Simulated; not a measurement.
**C3H13S2: molecular dynamics (part 1 of 2)**

C3H13S2 (disordered cell, 36 atoms in the cell), computed with DFT PBE-D3(BJ), scalar-relativistic, plane waves, PAW, no spin polarisation.

It belongs to a series of runs on one base structure; here: dynamics from the start.

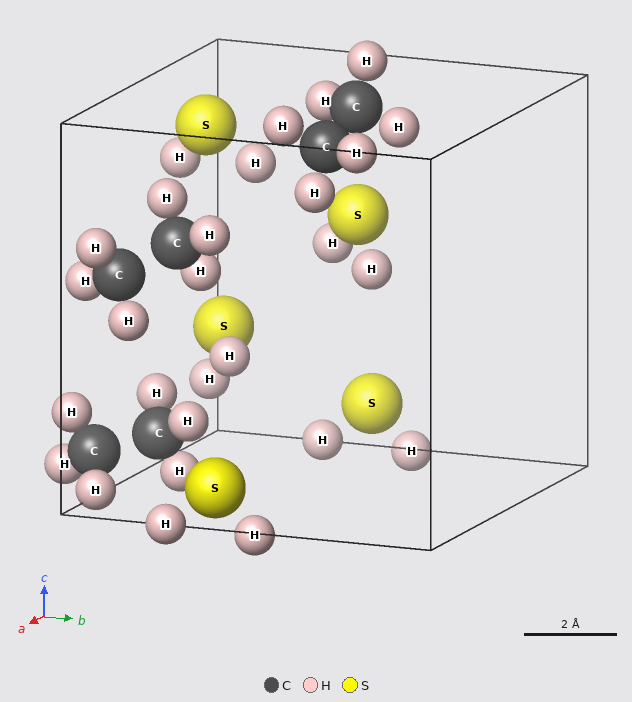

Figure 1. The starting structure (spheres-only view of the cell of the calculation, seen slightly off an axis).

Input:
```yaml
accuracy: low
crystal:
  lattice:
    - [8.753821, 0.0, 0.0]
    - [0.0, 8.753821, 0.0]
    - [0.0, 0.0, 8.753821]
  atoms:
    - { symbol: C, position: [0.735265, -0.02256649, 0.10462268] }
    - { symbol: C, position: [0.61492283, 0.10043721, 0.13461556] }
    - { symbol: H, position: [0.78990943, -0.05979259, 0.21142721] }
    - { symbol: H, position: [0.68480118, -0.12411633, 0.05085189] }
    - { symbol: H, position: [0.82552607, 0.0199176, 0.028094] }
    - { symbol: H, position: [0.55797169, 0.13532397, 0.02827093] }
    - { symbol: H, position: [0.52647727, 0.05845521, 0.21345856] }
    - { symbol: H, position: [0.66654564, 0.2029657, 0.18523653] }
    - { symbol: C, position: [0.41152798, 0.54814429, 0.96576567] }
    - { symbol: C, position: [0.57143484, 0.53504377, 0.89716871] }
    - { symbol: H, position: [0.34297669, 0.63543958, 0.90696248] }
    - { symbol: H, position: [0.3488379, 0.43970474, 0.95793093] }
    - { symbol: H, position: [0.41584759, 0.57975628, 1.08715158] }
    - { symbol: H, position: [0.63977783, 0.44852658, 0.95704223] }
    - { symbol: H, position: [0.56695302, 0.5026903, 0.77598199] }
    - { symbol: H, position: [0.63347231, 0.64405099, 0.9044893] }
    - { symbol: C, position: [0.63875479, 0.16100355, 0.63104695] }
    - { symbol: C, position: [0.76170596, 0.05526952, 0.56695239] }
    - { symbol: H, position: [0.55236578, 0.18829743, 0.54409582] }
    - { symbol: H, position: [0.57876493, 0.10834477, 0.72783365] }
    - { symbol: H, position: [0.68751745, 0.26950673, 0.67109373] }
    - { symbol: H, position: [0.85093886, 0.03179634, 0.65216481] }
    - { symbol: H, position: [0.71351238, -0.05513772, 0.53164092] }
    - { symbol: H, position: [0.81732582, 0.10505321, 0.46585719] }
    - { symbol: S, position: [0.22293619, 0.0622975, 0.83492389] }
    - { symbol: H, position: [0.197342, 0.18597361, 0.74359278] }
    - { symbol: H, position: [0.16213924, -0.03315417, 0.72960332] }
    - { symbol: S, position: [-0.02353938, 0.40689232, 1.10088902] }
    - { symbol: H, position: [-0.05640348, 0.49954739, 0.98120202] }
    - { symbol: H, position: [0.02115682, 0.29217247, 1.00738857] }
    - { symbol: S, position: [0.13450185, 0.07274653, 0.30217269] }
    - { symbol: H, position: [0.26475747, 0.14430261, 0.259394] }
    - { symbol: H, position: [0.10854554, 0.02340217, 0.1574325] }
    - { symbol: S, position: [1.06409714, 0.40635669, 0.60281135] }
    - { symbol: H, position: [1.13885141, 0.47505972, 0.48486757] }
    - { symbol: H, position: [0.99364923, 0.30827159, 0.50607425] }
basis:
  ecutwfc: 420.0
kpoints:
  mp_grid: { grid: [1, 1, 1] }
hamiltonian:
  xc: pbe
  dispersion: d3bj
scf:
  occupations: { method: fermi_dirac, width: 0.05 }
  lower_state_search: "off"
md:
  timestep: 0.5
  n_steps: 200
  ensemble: nvt_langevin
  temperature: 300.0
  initial_velocities: maxwell_boltzmann
  seed: 662818
  friction: 0.02
```

Run on 1 thread of Arm Neoverse V1, 24 GiB of memory available, shared host.

Launch command:
```bash
dft run input.yaml --threads 1 --pin off --max-ram 3072MiB --backend cpu --events-out ev --progress --plain --runs-dir out
```

Output:
```
Warning: md: disabling space-group detection — thermal motion breaks the input geometry's symmetry, so no spatial operation reduces the k-mesh or symmetrises the density; time reversal is kept, so that k and −k are solved as one point where they differ and the mesh holds both, and exact exchange and, on two spinor components, a DFT+U term hold to it where the run has them: on two components no moment then forms, and a state that bears one, which a typed moment (crystal.atoms[].spin; refused beside efield: under a hybrid functional) reaches, can lie lower, under hf by electronvolts; crystal.symmetry.detect: false (a key that needs symmetry detection or time reversal refuses this as the deck is read) with time_reversal: false beside it drops time reversal too
Engine: dft, aarch64-unknown-linux-gnu
Pseudopotentials: kind: paw
Pseudopotential: C, paw, valence charge 4, recommended cutoff 420 eV (normal), C.paw
Pseudopotential: H, paw, valence charge 1, recommended cutoff 420 eV (normal), H.paw
Pseudopotential: S, paw, valence charge 6, recommended cutoff 420 eV (normal), S.paw
Functional definition: PBE
  parameter kappa = 0.804
  parameter beta = 0.06672455060314922
  exchange = pbe_x(kappa = kappa, mu = beta*pi^2/3)
  correlation = pbe_c(beta = beta)
Crystal: 36 atoms, lattice volume = 670.800 Å³
Basis set: ecut = 420 eV, 13133 PW (Γ), exchange–correlation on 120×120×120 points (8 copies of the dense FFT grid, shifted against one another)
Bands: 73, of which v1, the nominal top of the filled ones, is band 37 counted from 1 (36 counted from 0)
Symmetry: 1 space group operations
k-points: 1
Non-local potential: C, projectors of the file, l = 0: 2, l = 1: 2, l = 2: 1
Non-local potential: H, projectors of the file, l = 0: 2, l = 1: 1
Non-local potential: S, projectors of the file, l = 0: 2, l = 1: 2, l = 2: 2
PAW form: soft (Blöchl's): semilocal exchange-correlation on the pseudo side does not see the compensation charge
PAW one-centre angular grid: C, 110 points (default); XC on 64 Gauss nodes
PAW one-centre angular grid: H, 110 points (default); XC on 64 Gauss nodes
PAW one-centre angular grid: S, 110 points (default); XC on 64 Gauss nodes
Initial density: superposition of atomic densities (neutral atoms: chi_scale 0, normalization atom), corrected by the library's trained network
Initial wavefunctions: pseudopotential atomic-orbital guess
Functional: x = pbe(κ = 0.804, μ = 0.2195149727645171), c = pbe(β = 0.06672455060314922)
SCF iter   1: F=—  HF=-5534.524549 eV  |F-HF|=—  |Δ(HF+E_count)|=         —  Δρ=3.08e-3  dr2=1.85e-1  ethr=1.77e-3  ⟨swp⟩=6.0  Hψ=366  notcnv=0  defer=23
preconditioner: auto → Resta (q_TF=auto, 1.889 Å⁻¹)  ε∞=1.9  [insulator: Δε(μ)=4.267 eV  Ē_g=13.056 eV  σ=0.050 eV  W_gap=1.00  n_scr=80 (ndim 8)  ℏωp=12.3 eV  f_vac=0.351  D(μ)=0.00/eV (n_scr^D=0)  ε∞_Penn≈1.9]
SCF iter   2: F=—  HF=-5534.466765 eV  |F-HF|=—  |Δ(HF+E_count)|=   5.78e-2  Δρ=1.45e-3  dr2=3.45e-2  ethr=2.50e-4  ⟨swp⟩=3.0  Hψ=118  notcnv=0  defer=32
SCF iter   3: F=—  HF=-5534.459530 eV  |F-HF|=—  |Δ(HF+E_count)|=   7.23e-3  Δρ=4.35e-4  dr2=6.41e-3  ethr=4.66e-5  ⟨swp⟩=3.0  Hψ=79  notcnv=0  defer=32
SCF iter   4: F=—  HF=-5534.458756 eV  |F-HF|=—  |Δ(HF+E_count)|=   7.74e-4  Δρ=1.61e-4  dr2=2.79e-4  ethr=8.66e-6  ⟨swp⟩=2.0  Hψ=67  notcnv=0  defer=32
SCF iter   5: F=—  HF=-5534.458767 eV  |F-HF|=—  |Δ(HF+E_count)|=   1.05e-5  Δρ=6.73e-5  dr2=3.97e-5  ethr=3.78e-7  ⟨swp⟩=2.0  Hψ=113  notcnv=0  defer=32
SCF iter   6: F=—  HF=-5534.458796 eV  |F-HF|=—  |Δ(HF+E_count)|=   2.91e-5  Δρ=1.47e-5  dr2=1.64e-6  ethr=5.36e-8  ⟨swp⟩=2.0  Hψ=78  notcnv=0  defer=32
SCF iter   7: F=—  HF=-5534.458746 eV  |F-HF|=—  |Δ(HF+E_count)|=   5.03e-5  Δρ=6.09e-6  dr2=2.86e-7  ethr=2.22e-9  ⟨swp⟩=2.0  Hψ=76  notcnv=0  defer=32
SCF iter   8: F=-5534.458746 eV  HF=-5534.458746 eV  |F-HF|=7.83e-9  |Δ(HF+E_count)|=   3.63e-8  Δρ=1.29e-6  dr2=1.81e-8  ethr=4.86e-11  ⟨swp⟩=4.0  Hψ=224  notcnv=0
SCF 1 converged in 8 iterations: F = -5534.458746 eV  dr2 = 1.81e-8
  greatest PAW one-centre occupation: 0.861 electrons in one spin orbital (limit 2), on the S atom at site 27 (counted from 0), in its partial waves of l = 0
md step     0: t =     0.00 fs  T =   291.7 K  F+E_penalty+E_count = -5534.45874556 eV  E_kin = 1.357230 eV  (8 SCF iters)
Initial density: handed on by an earlier stage of this run
Initial wavefunctions: those handed on with the density
iter 1 solved again at ethr=1.82e-5 eV; its pass at ethr=3.10e-3 eV (dr2=1.35e-2 eV) is discarded
SCF iter   1: F=—  HF=-5534.425838 eV  |F-HF|=—  |Δ(HF+E_count)|=         —  Δρ=2.11e-3  dr2=1.49e-2  ethr=1.82e-5  ⟨swp⟩=6.0  Hψ=374  notcnv=0
preconditioner: auto → Resta (q_TF=auto, 1.889 Å⁻¹)  ε∞=1.9  [insulator: Δε(μ)=4.304 eV  Ē_g=12.927 eV  σ=0.050 eV  W_gap=1.00  n_scr=80 (ndim 8)  ℏωp=12.3 eV  f_vac=0.358  D(μ)=0.00/eV (n_scr^D=0)  ε∞_Penn≈1.9  vacuum switching on, ρ_ref=1.2e-2 e/Å³]
SCF iter   2: F=—  HF=-5534.422804 eV  |F-HF|=—  |Δ(HF+E_count)|=   3.03e-3  Δρ=9.59e-4  dr2=2.45e-3  ethr=1.82e-5  ⟨swp⟩=3.0  Hψ=110  notcnv=0
SCF iter   3: F=—  HF=-5534.422494 eV  |F-HF|=—  |Δ(HF+E_count)|=   3.09e-4  Δρ=2.07e-4  dr2=1.76e-4  ethr=3.31e-6  ⟨swp⟩=3.0  Hψ=105  notcnv=0
SCF iter   4: F=—  HF=-5534.422466 eV  |F-HF|=—  |Δ(HF+E_count)|=   2.83e-5  Δρ=2.94e-5  dr2=3.62e-6  ethr=2.37e-7  ⟨swp⟩=2.0  Hψ=100  notcnv=0
SCF iter   5: F=—  HF=-5534.422468 eV  |F-HF|=—  |Δ(HF+E_count)|=   2.28e-6  Δρ=7.01e-6  dr2=3.03e-7  ethr=4.90e-9  ⟨swp⟩=2.0  Hψ=109  notcnv=0
SCF iter   6: F=-5534.422468 eV  HF=-5534.422468 eV  |F-HF|=4.71e-9  |Δ(HF+E_count)|=   9.89e-8  Δρ=1.81e-6  dr2=2.77e-8  ethr=4.86e-11  ⟨swp⟩=5.0  Hψ=215  notcnv=0
SCF 2 converged in 6 iterations: F = -5534.422468 eV  dr2 = 2.77e-8
md step     1: t =     0.50 fs  T =   288.7 K  F+E_penalty+E_count = -5534.42246822 eV  E_kin = 1.343505 eV  (6 SCF iters)
[... from here on the SCF iterations and repeated set-up lines of each step are left out, up to the last step ...]
SCF 3 converged in 6 iterations: F = -5534.320641 eV  dr2 = 2.60e-8
md step     2: t =     1.00 fs  T =   250.7 K  F+E_penalty+E_count = -5534.32064076 eV  E_kin = 1.166555 eV  (6 SCF iters)
md step     3: t =     1.50 fs  T =   226.3 K  F+E_penalty+E_count = -5534.18110205 eV  E_kin = 1.053157 eV  (6 SCF iters)
md step     4: t =     2.00 fs  T =   197.2 K  F+E_penalty+E_count = -5534.03924416 eV  E_kin = 0.917680 eV  (6 SCF iters)
md step     5: t =     2.50 fs  T =   185.3 K  F+E_penalty+E_count = -5533.93425476 eV  E_kin = 0.862284 eV  (5 SCF iters)
md step     6: t =     3.00 fs  T =   183.4 K  F+E_penalty+E_count = -5533.88643376 eV  E_kin = 0.853610 eV  (5 SCF iters)
md step     7: t =     3.50 fs  T =   175.8 K  F+E_penalty+E_count = -5533.89608875 eV  E_kin = 0.818056 eV  (5 SCF iters)
md step     8: t =     4.00 fs  T =   188.5 K  F+E_penalty+E_count = -5533.94797031 eV  E_kin = 0.876926 eV  (5 SCF iters)
md step     9: t =     4.50 fs  T =   202.5 K  F+E_penalty+E_count = -5534.01426887 eV  E_kin = 0.942367 eV  (4 SCF iters)
md step    10: t =     5.00 fs  T =   215.1 K  F+E_penalty+E_count = -5534.06816379 eV  E_kin = 1.000973 eV  (6 SCF iters)
md step    11: t =     5.50 fs  T =   218.9 K  F+E_penalty+E_count = -5534.09291567 eV  E_kin = 1.018612 eV  (5 SCF iters)
md step    12: t =     6.00 fs  T =   210.9 K  F+E_penalty+E_count = -5534.08279786 eV  E_kin = 0.981495 eV  (5 SCF iters)
md step    13: t =     6.50 fs  T =   211.4 K  F+E_penalty+E_count = -5534.03669733 eV  E_kin = 0.983551 eV  (5 SCF iters)
md step    14: t =     7.00 fs  T =   195.9 K  F+E_penalty+E_count = -5533.96596957 eV  E_kin = 0.911649 eV  (5 SCF iters)
md step    15: t =     7.50 fs  T =   176.5 K  F+E_penalty+E_count = -5533.89165197 eV  E_kin = 0.821490 eV  (5 SCF iters)
md step    16: t =     8.00 fs  T =   170.2 K  F+E_penalty+E_count = -5533.83471463 eV  E_kin = 0.791891 eV  (5 SCF iters)
md step    17: t =     8.50 fs  T =   166.1 K  F+E_penalty+E_count = -5533.80832959 eV  E_kin = 0.773104 eV  (5 SCF iters)
md step    18: t =     9.00 fs  T =   166.7 K  F+E_penalty+E_count = -5533.81787093 eV  E_kin = 0.775613 eV  (5 SCF iters)
md step    19: t =     9.50 fs  T =   171.0 K  F+E_penalty+E_count = -5533.86301084 eV  E_kin = 0.795826 eV  (5 SCF iters)
md step    20: t =    10.00 fs  T =   186.6 K  F+E_penalty+E_count = -5533.93154107 eV  E_kin = 0.868468 eV  (6 SCF iters)
md step    21: t =    10.50 fs  T =   201.8 K  F+E_penalty+E_count = -5534.00459770 eV  E_kin = 0.939236 eV  (5 SCF iters)
md step    22: t =    11.00 fs  T =   209.4 K  F+E_penalty+E_count = -5534.06160792 eV  E_kin = 0.974516 eV  (5 SCF iters)
md step    23: t =    11.50 fs  T =   217.3 K  F+E_penalty+E_count = -5534.08711390 eV  E_kin = 1.011161 eV  (5 SCF iters)
md step    24: t =    12.00 fs  T =   215.2 K  F+E_penalty+E_count = -5534.07657411 eV  E_kin = 1.001456 eV  (5 SCF iters)
md step    25: t =    12.50 fs  T =   207.2 K  F+E_penalty+E_count = -5534.03826338 eV  E_kin = 0.964009 eV  (5 SCF iters)
md step    26: t =    13.00 fs  T =   202.1 K  F+E_penalty+E_count = -5533.99324562 eV  E_kin = 0.940397 eV  (5 SCF iters)
md step    27: t =    13.50 fs  T =   191.3 K  F+E_penalty+E_count = -5533.95388009 eV  E_kin = 0.890253 eV  (5 SCF iters)
md step    28: t =    14.00 fs  T =   186.6 K  F+E_penalty+E_count = -5533.93492205 eV  E_kin = 0.868113 eV  (5 SCF iters)
md step    29: t =    14.50 fs  T =   182.3 K  F+E_penalty+E_count = -5533.93940573 eV  E_kin = 0.848511 eV  (5 SCF iters)
md step    30: t =    15.00 fs  T =   193.0 K  F+E_penalty+E_count = -5533.95365056 eV  E_kin = 0.898111 eV  (6 SCF iters)
md step    31: t =    15.50 fs  T =   191.5 K  F+E_penalty+E_count = -5533.96504201 eV  E_kin = 0.890944 eV  (5 SCF iters)
md step    32: t =    16.00 fs  T =   197.0 K  F+E_penalty+E_count = -5533.96554764 eV  E_kin = 0.916829 eV  (5 SCF iters)
md step    33: t =    16.50 fs  T =   194.5 K  F+E_penalty+E_count = -5533.95750987 eV  E_kin = 0.905231 eV  (5 SCF iters)
md step    34: t =    17.00 fs  T =   188.7 K  F+E_penalty+E_count = -5533.94256782 eV  E_kin = 0.878211 eV  (5 SCF iters)
md step    35: t =    17.50 fs  T =   185.3 K  F+E_penalty+E_count = -5533.92453038 eV  E_kin = 0.862087 eV  (5 SCF iters)
md step    36: t =    18.00 fs  T =   188.8 K  F+E_penalty+E_count = -5533.90962480 eV  E_kin = 0.878472 eV  (5 SCF iters)
md step    37: t =    18.50 fs  T =   191.5 K  F+E_penalty+E_count = -5533.89599662 eV  E_kin = 0.890903 eV  (5 SCF iters)
md step    38: t =    19.00 fs  T =   199.2 K  F+E_penalty+E_count = -5533.88334910 eV  E_kin = 0.927030 eV  (5 SCF iters)
md step    39: t =    19.50 fs  T =   219.1 K  F+E_penalty+E_count = -5533.88501314 eV  E_kin = 1.019467 eV  (5 SCF iters)
md step    40: t =    20.00 fs  T =   236.4 K  F+E_penalty+E_count = -5533.90622220 eV  E_kin = 1.099888 eV  (6 SCF iters)
md step    41: t =    20.50 fs  T =   247.2 K  F+E_penalty+E_count = -5533.93420435 eV  E_kin = 1.150174 eV  (5 SCF iters)
md step    42: t =    21.00 fs  T =   263.2 K  F+E_penalty+E_count = -5533.95674498 eV  E_kin = 1.224575 eV  (5 SCF iters)
md step    43: t =    21.50 fs  T =   266.1 K  F+E_penalty+E_count = -5533.96234408 eV  E_kin = 1.238315 eV  (5 SCF iters)
md step    44: t =    22.00 fs  T =   260.3 K  F+E_penalty+E_count = -5533.94075678 eV  E_kin = 1.211323 eV  (5 SCF iters)
md step    45: t =    22.50 fs  T =   252.1 K  F+E_penalty+E_count = -5533.89691121 eV  E_kin = 1.173266 eV  (5 SCF iters)
md step    46: t =    23.00 fs  T =   250.6 K  F+E_penalty+E_count = -5533.84287325 eV  E_kin = 1.166331 eV  (5 SCF iters)
md step    47: t =    23.50 fs  T =   234.5 K  F+E_penalty+E_count = -5533.79626436 eV  E_kin = 1.091359 eV  (5 SCF iters)
md step    48: t =    24.00 fs  T =   230.8 K  F+E_penalty+E_count = -5533.77401632 eV  E_kin = 1.073845 eV  (4 SCF iters)
md step    49: t =    24.50 fs  T =   221.5 K  F+E_penalty+E_count = -5533.77924275 eV  E_kin = 1.030925 eV  (5 SCF iters)
md step    50: t =    25.00 fs  T =   224.4 K  F+E_penalty+E_count = -5533.80561809 eV  E_kin = 1.044142 eV  (6 SCF iters)
md step    51: t =    25.50 fs  T =   228.3 K  F+E_penalty+E_count = -5533.83984147 eV  E_kin = 1.062542 eV  (5 SCF iters)
md step    52: t =    26.00 fs  T =   238.2 K  F+E_penalty+E_count = -5533.87424847 eV  E_kin = 1.108608 eV  (5 SCF iters)
md step    53: t =    26.50 fs  T =   247.4 K  F+E_penalty+E_count = -5533.89978107 eV  E_kin = 1.151473 eV  (5 SCF iters)
md step    54: t =    27.00 fs  T =   253.0 K  F+E_penalty+E_count = -5533.90668433 eV  E_kin = 1.177453 eV  (5 SCF iters)
md step    55: t =    27.50 fs  T =   251.1 K  F+E_penalty+E_count = -5533.88878579 eV  E_kin = 1.168577 eV  (4 SCF iters)
md step    56: t =    28.00 fs  T =   241.0 K  F+E_penalty+E_count = -5533.84360682 eV  E_kin = 1.121422 eV  (5 SCF iters)
md step    57: t =    28.50 fs  T =   235.4 K  F+E_penalty+E_count = -5533.77514655 eV  E_kin = 1.095262 eV  (4 SCF iters)
md step    58: t =    29.00 fs  T =   218.5 K  F+E_penalty+E_count = -5533.70018016 eV  E_kin = 1.016837 eV  (5 SCF iters)
md step    59: t =    29.50 fs  T =   210.9 K  F+E_penalty+E_count = -5533.63811495 eV  E_kin = 0.981416 eV  (5 SCF iters)
md step    60: t =    30.00 fs  T =   210.8 K  F+E_penalty+E_count = -5533.60241983 eV  E_kin = 0.980970 eV  (6 SCF iters)
md step    61: t =    30.50 fs  T =   219.2 K  F+E_penalty+E_count = -5533.60460068 eV  E_kin = 1.020092 eV  (5 SCF iters)
md step    62: t =    31.00 fs  T =   222.4 K  F+E_penalty+E_count = -5533.63691313 eV  E_kin = 1.034967 eV  (5 SCF iters)
md step    63: t =    31.50 fs  T =   230.5 K  F+E_penalty+E_count = -5533.69111948 eV  E_kin = 1.072410 eV  (5 SCF iters)
md step    64: t =    32.00 fs  T =   236.2 K  F+E_penalty+E_count = -5533.76213649 eV  E_kin = 1.098952 eV  (5 SCF iters)
md step    65: t =    32.50 fs  T =   238.1 K  F+E_penalty+E_count = -5533.82916388 eV  E_kin = 1.108014 eV  (5 SCF iters)
md step    66: t =    33.00 fs  T =   239.9 K  F+E_penalty+E_count = -5533.87211299 eV  E_kin = 1.116455 eV  (5 SCF iters)
md step    67: t =    33.50 fs  T =   240.1 K  F+E_penalty+E_count = -5533.88298622 eV  E_kin = 1.117245 eV  (5 SCF iters)
md step    68: t =    34.00 fs  T =   234.3 K  F+E_penalty+E_count = -5533.86060760 eV  E_kin = 1.090099 eV  (5 SCF iters)
md step    69: t =    34.50 fs  T =   229.6 K  F+E_penalty+E_count = -5533.81230574 eV  E_kin = 1.068493 eV  (4 SCF iters)
preconditioner: auto → Resta (q_TF=auto, 1.889 Å⁻¹)  ε∞=1.9  [insulator: Δε(μ)=4.155 eV  Ē_g=12.882 eV  σ=0.050 eV  W_gap=1.00  n_scr=80 (ndim 8)  ℏωp=12.3 eV  f_vac=0.358  D(μ)=0.00/eV (n_scr^D=0)  ε∞_Penn≈1.9  vacuum switching on, ρ_ref=1.2e-2 e/Å³]
md step    70: t =    35.00 fs  T =   228.0 K  F+E_penalty+E_count = -5533.75419754 eV  E_kin = 1.060908 eV  (6 SCF iters)
```

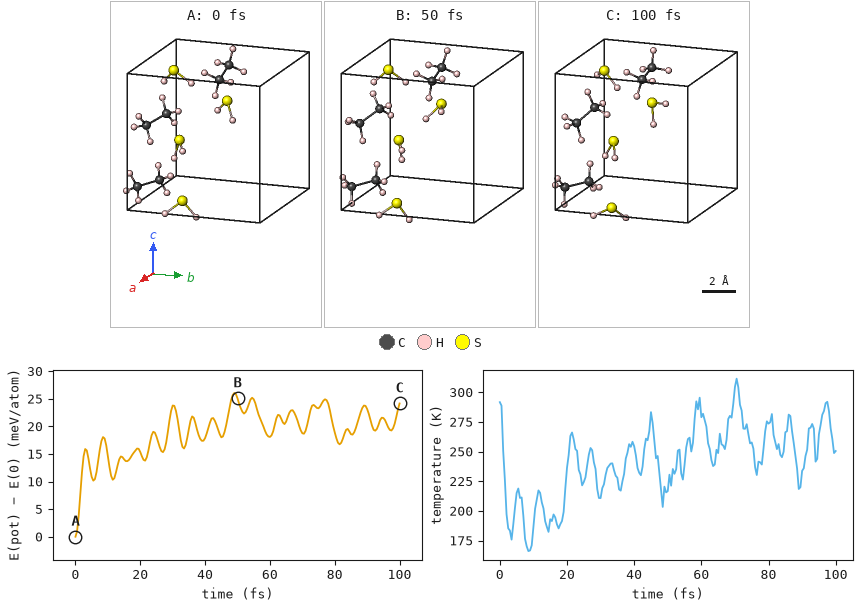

Figure 2. Frames of the molecular dynamics (ball-and-stick, simulation cell, seen slightly off an axis) above the curves, on which the letters mark them. The trajectory kept here has 201 frames over 100 fs. The temperature starts at 292 K, ranges from 166 to 311 K and averages 260 K over the second half. The potential energy ends 24.2 meV/atom above its first value. With the common drift removed, the root-mean-square displacement is 0.65 Å, and H20 has moved furthest (1.51 Å).

```
automatic band count: iteration 1
[...]
Internal energy: -5533.589220 eV  (E = F + TS)
E sigma→0 (E₀):  -5533.589220 eV
Fermi energy:    -1.125028 eV
--- Per-component energies (eV) ---
  E_band       = -629.742652
  E_kinetic    = 1324.842173
  E_local      = -4553.976457  (includes V_loc(G=0)·N_el)
  E_nonlocal   = 319.802953
  E_hartree    = 1680.468170
  E_xc         = -906.605778
  E_vxc        = -1001.989892  (∫ρ·V_xc dr)
  E_paw        = -3012.412161  (= ΣΔE_a)
  E_vpaw       = -79.322826  (= ΣTr[D̂ρ^β])
  E_aug_tail   = -0.033882  (compensation charges beyond the density's cutoff)
  E_ewald      = -384.435699
  E_disp       = -1.238539  (pairwise vdW)
  E_smearing   = -0.000000  (= −TS)
  E_closure    = 0.000000  (closes the sum)
  Σ components = -5533.589220   (vs F -5533.589220, Δ=0.00e0)
```

Timing: the PBE-D3(BJ) dynamics run behind this (36 atoms in its input) took 9 min of wall time on one thread of Arm Neoverse V1. The machine was shared, and the program was a development build.
